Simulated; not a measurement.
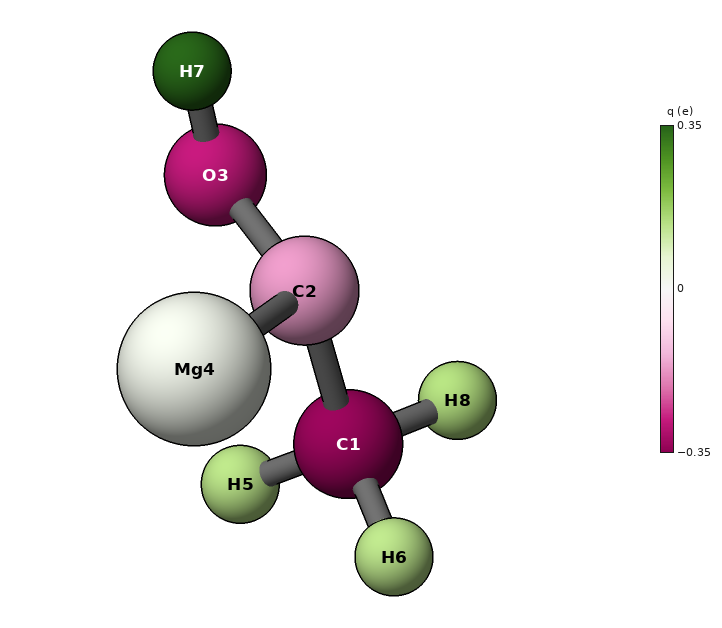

Atoms are coloured by their Mulliken charges. The computed structure is the end point of a PBE0-D4/def2-TZVP optimisation. No frequency run is at hand to confirm it as a minimum. Method: RKS PBE0-D4/def2-TZVP.

Q: Which atom carries the highest charge (most positive or least negative)?

A: H7 (0.35 e).

Q: And the lowest?

A: C1 (−0.33 e).

Give the Mulliken charges atom by atom.

| atom | value (e) |
| --- | --- |
| C1 | −0.33 |
| C2 | −0.17 |
| O3 | −0.28 |
| Mg4 | 0.02 |
| H5 | 0.14 |
| H6 | 0.14 |
| H7 | 0.35 |
| H8 | 0.15 |

Mulliken values depend strongly on the basis set and can even reverse the polarity of a bond.

Run time: the PBE0-D4/def2-TZVP run behind this (8 atoms in its input) needed 42 s on 2 threads of Arm Neoverse V1. The host was shared, and the program was a development build.
